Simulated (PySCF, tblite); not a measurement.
# BrH7PSi4 radical: geometry, infrared bands and EPR parameters

Aim: predict the infrared bands and EPR parameters of BrH7PSi4 radical (`P[SiH]1[SiH2][Si](Br)[SiH2]1`).

Computed with tblite 0.8.0 and PySCF 2.14.0, with density-fitted response routines of our own, on a single molecule in the gas phase. Atoms count from 0, in the outputs and in this text.

## (1) Starting geometry

13 atoms, charge 0, multiplicity 2; geometry from: force field or distance geometry start.

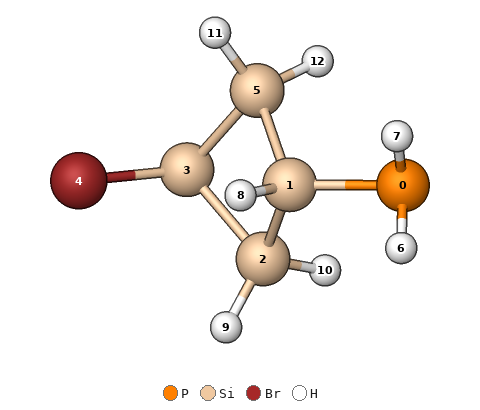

As it starts; phosphorus orange, silicon light orange, bromine red, hydrogen white, atoms numbered.

## (2) Relaxing the molecule with GFN2-xTB

Job settings and geometry (Å):

```
{"job": {"kind": "relax", "xc": "GFN2-xTB", "basis": "xTB"}, "charge": 0, "multiplicity": 2}
P     -2.678100    -0.030800     0.200100
Si    -0.595500     0.089200    -0.450000
Si     0.729600    -1.646700     0.240100
Si     2.407100    -0.109300     0.596900
Br     3.554200     0.223000    -1.253500
Si     0.723900     1.448900     0.805300
H     -3.158400    -0.897400    -0.811400
H     -3.147100     1.154500    -0.424700
H     -0.489900     0.350600    -1.898300
H      1.031800    -2.651400    -0.807600
H      0.281200    -2.263700     1.516400
H      1.047300     2.760000     0.189400
H      0.289700     1.573600     2.236200
```

Started as:

```console
OMP_NUM_THREADS=1 python probes_run.py task.json out
```

The driver reads the jobs from task.json and runs them one after another.

Output:

```text
step      E/eV     max force
  0    -462.86026    1.889
  1    -463.01276    1.015
  2    -463.11041    0.616
  3    -463.13778    0.586
  4    -463.18555    0.373
  5    -463.20447    0.437
  6    -463.22376    0.436
  7    -463.24881    0.368
  8    -463.27507    0.435
  9    -463.29229    0.332
 10    -463.30100    0.228
 11    -463.30455    0.162
 12    -463.30694    0.144
 13    -463.30899    0.129
 14    -463.31043    0.116
 15    -463.31187    0.105
 16    -463.31334    0.105
 17    -463.31467    0.081
 18    -463.31582    0.099
 19    -463.31683    0.086
 20    -463.31780    0.099
 21    -463.31889    0.108
 22    -463.32001    0.095
 23    -463.32106    0.086
 24    -463.32203    0.104
 25    -463.32303    0.111
 26    -463.32431    0.101
 27    -463.32625    0.167
 28    -463.32893    0.184
 29    -463.33157    0.156
 30    -463.33335    0.096
 31    -463.33448    0.097
 32    -463.33546    0.123
 33    -463.33656    0.112
 34    -463.33782    0.098
 35    -463.33928    0.146
 36    -463.34132    0.187
 37    -463.34471    0.221
 38    -463.35033    0.276
 39    -463.35734    0.281
 40    -463.36350    0.196
 41    -463.36713    0.159
 42    -463.36931    0.213
 43    -463.37247    0.277
 44    -463.37703    0.234
 45    -463.38381    0.145
 46    -463.38592    0.132
 47    -463.38685    0.134
 48    -463.38784    0.132
 49    -463.38951    0.126
 50    -463.39381    0.151
 51    -463.39767    0.187
 52    -463.40071    0.120
 53    -463.40227    0.095
 54    -463.40331    0.080
 55    -463.40400    0.073
 56    -463.40452    0.053
 57    -463.40483    0.050
 58    -463.40505    0.047
 59    -463.40528    0.051
 60    -463.40568    0.069
 61    -463.40628    0.085
 62    -463.40718    0.078
 63    -463.40822    0.074
 64    -463.40902    0.054
 65    -463.40939    0.036
 66    -463.40956    0.029
 67    -463.40968    0.027
 68    -463.40981    0.031
 69    -463.40993    0.032
 70    -463.41005    0.027
 71    -463.41016    0.025
 72    -463.41028    0.028
 73    -463.41043    0.032
 74    -463.41060    0.036
 75    -463.41075    0.030
 76    -463.41086    0.022
 77    -463.41092    0.022
 78    -463.41099    0.021
 79    -463.41110    0.020
 80    -463.41125    0.029
 81    -463.41137    0.024
 82    -463.41142    0.010
 83    -463.41143    0.006
```

Hardware: 1 thread of Intel Xeon at 2.50GHz, shared host.

Along the way: (not every step is listed)

```
step  energy from step 0 (eV)  largest force (eV/Å)
   0                   0.0000                1.8892
   1                  -0.1525                1.0148
   2                  -0.2502                0.6165
   3                  -0.2775                0.5862
   4                  -0.3253                0.3731
   5                  -0.3442                0.4374
   6                  -0.3635                0.4363
   7                  -0.3886                0.3677
   8                  -0.4148                0.4348
  15                  -0.4516                0.1052
  22                  -0.4598                0.0954
  29                  -0.4713                0.1557
  36                  -0.4811                0.1869
  43                  -0.5122                0.2772
  50                  -0.5335                0.1512
  57                  -0.5446                0.0504
  64                  -0.5488                0.0538
  71                  -0.5499                0.0251
  78                  -0.5507                0.0214
  79                  -0.5508                0.0201
  80                  -0.5510                0.0285
  81                  -0.5511                0.0237
  82                  -0.5512                0.0104
  83                  -0.5512                0.0060
```

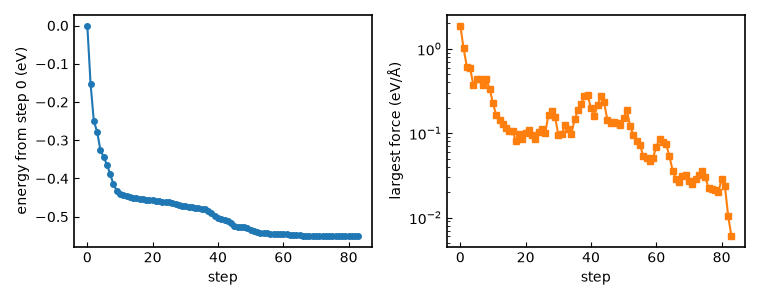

Energy and force, step by step.

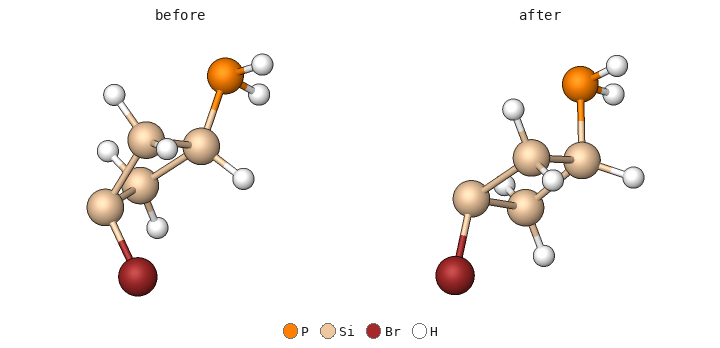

The geometry before (left) and after (right).

Distances of close pairs at the start and the end, largest changes first:

```csv
bond,before (Å),after (Å),change (Å)
Si3–Br4,2.202,2.305,+0.103
Si1–Si5,2.273,2.361,+0.089
Si3–Si5,2.303,2.377,+0.074
Si2–Si3,2.303,2.377,+0.074
Si1–Si2,2.290,2.363,+0.072
P0–Si1,2.185,2.236,+0.051
P0–H7,1.420,1.377,-0.043
P0–H6,1.416,1.377,-0.039
```

The end geometry stands in the next job.

## (3) Infrared spectrum with GFN2-xTB

Job settings and geometry (Å):

```
{"job": {"kind": "ir", "xc": "GFN2-xTB", "basis": "xTB"}, "charge": 0, "multiplicity": 2}
P     -2.472930    -0.113825     0.667120
Si    -0.669141     0.121987    -0.633277
Si     0.720475    -1.731729    -0.170126
Si     2.022799    -0.207252     1.106194
Br     4.128480    -0.042577     0.182409
Si     0.728810     1.679321     0.460783
H     -3.133425    -0.961267    -0.193704
H     -3.132648     0.985685     0.165484
H     -1.080612     0.379830    -2.023426
H      1.248050    -2.430447    -1.346490
H      0.180036    -2.800416     0.677652
H      1.262845     2.747144    -0.390367
H      0.192873     2.374032     1.636632
```

Output:

```text
mode    cm-1     km/mol
  1      26.7      3.28
  2      57.6      0.05
  3      63.8      7.14
  4     101.0      0.00
  5     104.6      5.49
  6     117.8      4.34
  7     198.9      1.11
  8     274.2      1.61
  9     278.2      6.60
 10     325.8     22.48
 11     347.5      0.01
 12     350.5      5.93
 13     364.1      9.56
 14     392.5      0.27
 15     405.6     17.13
 16     417.9      4.41
 17     422.0     61.73
 18     505.9     18.43
 19     518.9     84.50
 20     552.5    315.78
 21     586.5    299.69
 22     658.3      0.86
 23     670.0     19.92
 24     804.4    507.76
 25     820.9     10.00
 26    1170.2     18.77
 27    2115.5    232.75
 28    2192.1     22.05
 29    2198.4    590.06
 30    2207.4    245.82
 31    2210.3     33.84
 32    2339.3     72.65
 33    2434.1     85.25
```

Which atoms move in the most intense modes:

| cm⁻¹ | km/mol | atoms |
| --- | --- | --- |
| 519 | 84.5 | H8 42 %, H12 22 %, H10 21 % |
| 552 | 315.8 | H8 74 % |
| 586 | 299.7 | H12 27 %, H10 27 %, H9 13 %, H11 13 % |
| 804 | 507.8 | H11 28 %, H12 28 %, H9 20 %, H10 20 % |
| 2116 | 232.8 | H8 95 % |
| 2198 | 590.1 | H12 44 %, H10 25 %, H11 16 %, H9 10 % |
| 2207 | 245.8 | H9 40 %, H11 28 %, H10 18 %, H12 12 % |
| 2434 | 85.2 | H6 49 %, H7 48 % |

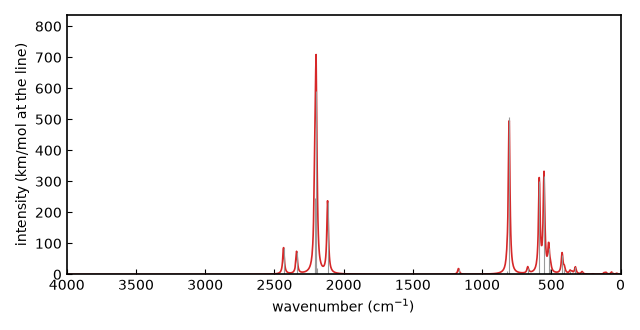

The infrared spectrum from these modes, unscaled. Lines are broadened to a width of 14 cm⁻¹ (Lorentzian).

## (4) g tensor and hyperfine couplings: B3LYP/def2-TZVP-core+pcH-1

Settings changed since step 3:

```diff
@@ -1,2 +1,2 @@
-{"job": {"kind": "ir", "xc": "GFN2-xTB", "basis": "xTB"}, "charge": 0, "multiplicity": 2}
+{"job": {"kind": "epr", "basis": "pcH-1"}, "charge": 0, "multiplicity": 2}
 P     -2.472930    -0.113825     0.667120
```

Method: UKS B3LYP, def2-TZVP-core on Br, pcH-1 on H P Si, non-relativistic, mean-field spin-orbit, GIAO.

Output:

```text
UKS, coarse grid
  cycle   1  E = -4077.75012737  |g| = 1.57e+00
  cycle   2  E = -4077.76174642  |g| = 4.90e-01
  cycle   3  E = -4077.77497981  |g| = 2.34e-01
  cycle   4  E = -4077.79499954  |g| = 8.87e-02
  cycle   5  E = -4077.79962361  |g| = 1.24e-02
  cycle   6  E = -4077.79967643  |g| = 3.83e-03
  cycle   7  E = -4077.79968739  |g| = 9.19e-04
  cycle   8  E = -4077.79968850  |g| = 4.39e-04
UKS, final grid
  cycle   1  E = -4077.79967847  |g| = 4.91e-04
  cycle   2  E = -4077.79967834  |g| = 6.67e-04
  cycle   3  E = -4077.79967864  |g| = 4.16e-05
  cycle   4  E = -4077.79967864  |g| = 2.75e-05
E = -4077.79967864 Eh   <S^2> = 0.7529 (exact 0.7500)
g shifts (ppm)      1          2          3
  rmc          -166       -166       -166
  gc              6         51         60
  oz_so          26      25409      46816
  total        -128      25300      46711
hyperfine (MHz)  atom isotope    a_iso     a_fc   dipolar eigenvalues
    0   31P      46.47      46.46     -8.96     -8.53     17.49
    1  29Si     -61.71     -61.72     -6.46      2.55      3.92
    2  29Si     -36.80     -36.81    -24.16     11.64     12.52
    3  29Si    -392.32    -389.85   -145.56     71.68     73.87
    4  79Br      13.82       9.60    -92.78    -75.41    168.19
    5  29Si     -36.84     -36.85    -24.18     11.65     12.53
    6    1H       1.19       1.18     -0.87     -0.32      1.19
    7    1H       1.24       1.23     -0.87     -0.31      1.19
    8    1H      23.46      23.46     -1.02     -0.38      1.39
    9    1H      10.26      10.24     -2.52     -0.29      2.81
   10    1H      -1.93      -1.95     -2.09     -1.34      3.43
   11    1H      10.24      10.22     -2.52     -0.29      2.81
   12    1H      -1.98      -2.00     -2.10     -1.34      3.43
```

Run time: 9.2 min. Hardware: 1 thread of Intel Xeon at 2.50GHz, shared host; peak memory 1.6 GiB.

Principal g values 2.00219, 2.02762, 2.04903; g(iso) = 2.02628, against 2.00232 for a free electron.

Hyperfine couplings; where a row names several nuclei, a(iso) is their mean (it holds for fast rotation or exchange) and the dipolar term the largest among them:

```csv
nuclei,isotope,a(iso) (MHz),"a(iso) (G, at g = 2.0023)",largest dipolar term (MHz)
Si3,29Si,-392.3,-140.0,-145.6
Si1,29Si,-61.7,-22.0,-6.5
P0,31P,46.5,16.6,17.5
"Si2, Si5",29Si,-36.8,-13.1,-24.2
H8,1H,23.5,8.4,1.4
Br4,79Br,13.8,4.9,168.2
"H9, H11",1H,10.3,3.7,2.8
"H10, H12",1H,-2.0,-0.7,3.4
"H6, H7",1H,1.2,0.4,1.2
```

Mulliken spin populations:

P0 0.02; Si1 0.02; Si2 0.07; Si3 0.74; Br4 0.06; Si5 0.07; H6 0.00; H7 0.00; H8 0.01; H9 0.00; H10 0.00; H11 0.00; H12 0.00

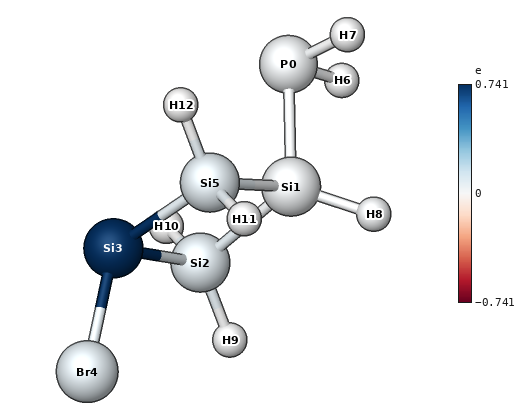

Mulliken spin populations, as colours on the atoms.

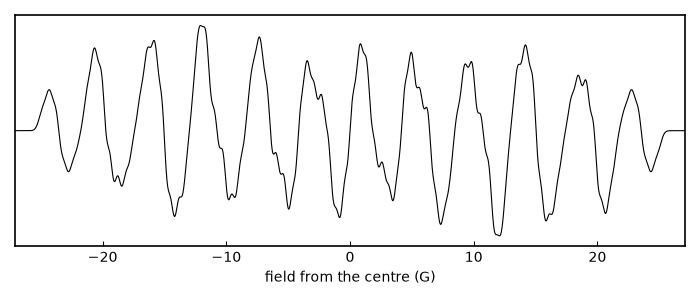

First-order isotropic spectrum (first derivative, main isotopes with spin only, couplings over 0.8 MHz, Gaussian width 0.3 G; couplings of the frozen geometry, rotation of groups not averaged beyond the rows shown).

Orbitals, density, ELF and potential are computed afterwards from the orbital file.

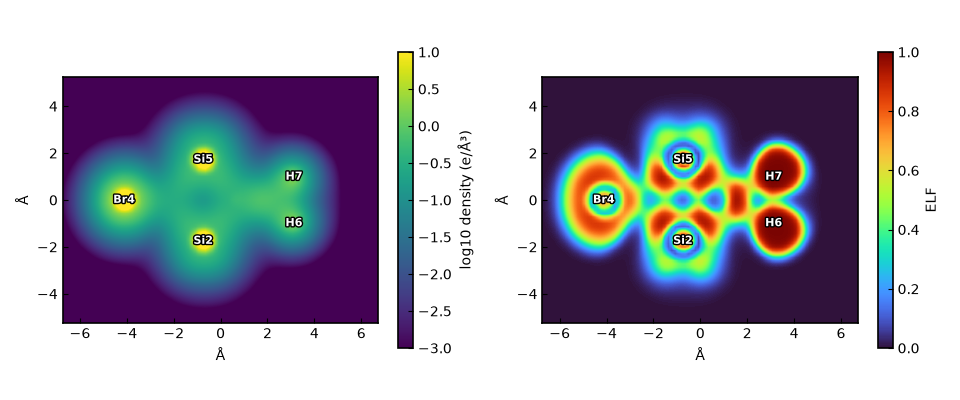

Density (left) and ELF (right) in a plane through or near 5 of the atoms.

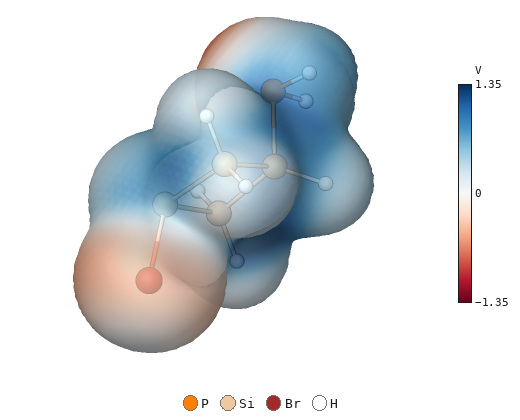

The potential that a unit positive charge feels on the 0.002 e/bohr³ surface, from -0.63 V near P0 to 1.35 V near Si1.

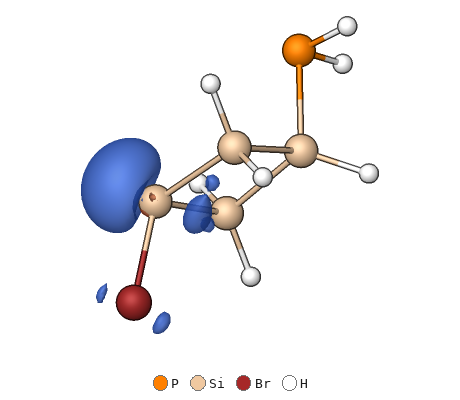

Spin density at ±0.05 e/Å³ (alpha excess blue, beta excess red).

## (5) Summary of results

```
                                 quantity                    value
strongest single infrared mode (GFN2-xTB)    2198 cm⁻¹, 590 km/mol
             zero-point energy (GFN2-xTB)            37.5 kcal/mol
                           g(iso) (B3LYP)                  2.02628
                                     ⟨S²⟩       0.753 (exact 0.75)
       largest a(iso) (averaged by class)  29Si on Si3, -392.3 MHz
    surface potential, least and greatest       -0.63 V and 1.35 V
```

Over 83 steps the energy fell by 0.551 eV; of the close pairs, Si3–Br4 changed most, 2.202 to 2.305 Å. No mode is imaginary among the 33: a minimum at this level. The strongest single mode, at 2198 cm⁻¹, is carried by H12, H10, H11, H9. GFN2-xTB is a fitted tight-binding method: band positions and strengths are rough. Its intensities can rank the bands wrongly. Si3 carries the largest spin population, 0.74 e. The isotropic g lies 24.0 ppt above the free-electron value. The hyperfine terms hold no scalar relativity, which the heavier nuclei need.
